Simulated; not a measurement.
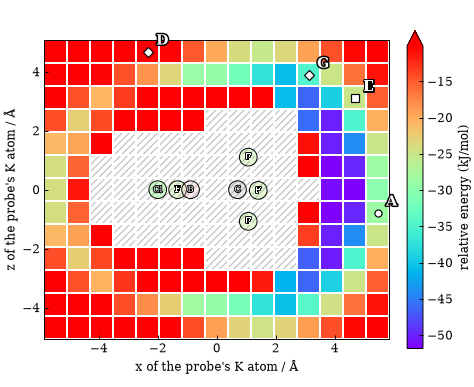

CBClF₄ (SMILES FB(Cl)C(F)(F)F) with the probe K+. 
- The probe is moved over the plane through the molecule's long axis and the normal of its main plane.
- Coordinates scanned: (1) x of the probe's K atom; (2) z of the probe's K atom.
- Nothing is relaxed (molecule and probe rigid).
- Grid: 15 × 13 points. At 52 points there is no value (left out of the scan, as a rule where atoms come close).
- Points are written as (first, second).
- Energies are in kJ/mol, from molecule and probe far apart, each relaxed in its own basis (no counterpoise correction).
- Energies and slopes of some neighbouring points disagree (a jump in structure or state, or too coarse a mesh).
- All numbers below come from RKS B3LYP-D4/def2-SVP.

Drawn: one coloured cell a grid point, labelled circles for the molecule's atoms, projected on the plane, one colour for all values above the top of the scale, hatched blanks where no value was computed, lettered points.

Rank the lettered points by energy, lowest first.

Answer. G (−34.8 kJ/mol), A (−28.6 kJ/mol), E (−25.0 kJ/mol), D (−7.2 kJ/mol).

The run behind this (8 atoms in its input) took 21 min of wall time on one thread of Arm Neoverse V2. The command was `dft run input.yaml --threads 1 --pin off --max-ram 2560MiB --backend cpu --events-out ev --progress --plain --runs-dir out`. The host was shared with other jobs. The program was a development build.
